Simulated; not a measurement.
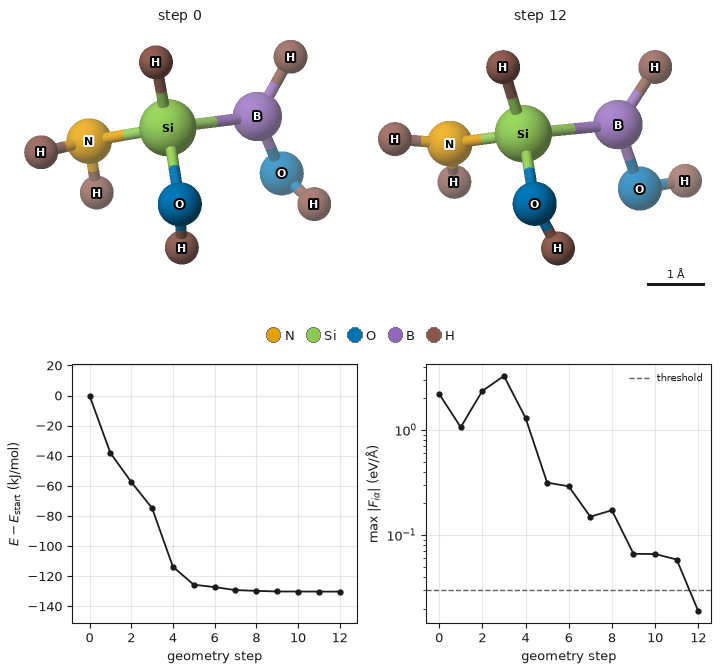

First and last geometry of a relaxation of BSiNH$_{6}$O$_{2}$ (coarse preliminary run), with the history of the run. Style: ball-and-stick. Shown at a tilt.

The start comes from a force field.

Level of theory: RKS PBE-D4/def2-SVP.

Input file:
```yaml
crystal:
  periodic: [false, false, false]
  atoms:
    - {symbol: N, position_ang: [0.054100, 0.833700, 1.620300]}
    - {symbol: Si, position_ang: [-0.781300, 0.060100, 0.220600]}
    - {symbol: O, position_ang: [-0.998700, 1.177100, -1.086700]}
    - {symbol: B, position_ang: [0.391400, -1.421600, -0.359700]}
    - {symbol: O, position_ang: [1.687800, -1.209800, -0.827400]}
    - {symbol: H, position_ang: [-0.594400, 1.713200, 1.852800]}
    - {symbol: H, position_ang: [0.939900, 1.265100, 1.266300]}
    - {symbol: H, position_ang: [-2.060200, -0.418000, 0.624900]}
    - {symbol: H, position_ang: [-0.046900, 1.522400, -1.216900]}
    - {symbol: H, position_ang: [-0.120000, -2.527100, -0.309500]}
    - {symbol: H, position_ang: [1.593700, -1.052000, -1.764100]}
basis:
  gaussian: {orbitals: def2-SVP}
hamiltonian: {xc: pbe, dispersion: d4}
relax: {f_tol: 0.03, max_steps: 200}
```

Command:
```bash
dft run in.yaml --threads 4 --pin off --events-out ev --progress --plain --max-ram 10444MiB
```

What do the curves and the structures tell?

It converged. The energy falls by 130.2 kJ/mol in 12 geometry steps. Largest force component: 2.2 eV/Å at the start, 0.019 eV/Å at the end. The atom that moves furthest after the best rigid fit is H11 (0.87 Å). By element the largest moves are H 0.87 Å, O 0.42 Å, B 0.19 Å, Si 0.16 Å, N 0.08 Å. Some distances before and after: N1–H6 1.117 → 1.023 Å, Si2–H8 1.424 → 1.500 Å, N1–Si2 1.804 → 1.746 Å, Si2–B4 1.977 → 2.032 Å. Bond angles that change, for instance: Si2–N1–H6 103.3° → 120.7°, Si2–N1–H7 107.8° → 119.5°, Si2–O3–H9 101.4° → 112.3°. Among other motions, groups turn about B4–O5 by about 90°, Si2–O3 by about 20°. Cost: 16 s on 4 threads of Arm Neoverse V1, on a shared host.

```csv
step,"E − E(0), kJ/mol","largest force component, eV/Å"
0,0.00,2.2021
1,-38.10,1.0601
2,-57.35,2.3460
3,-74.70,3.2538
4,-113.65,1.3025
5,-125.61,0.3153
6,-127.20,0.2908
7,-129.18,0.1495
8,-129.70,0.1721
9,-130.12,0.0663
10,-130.15,0.0660
11,-130.18,0.0585
12,-130.20,0.0189
```
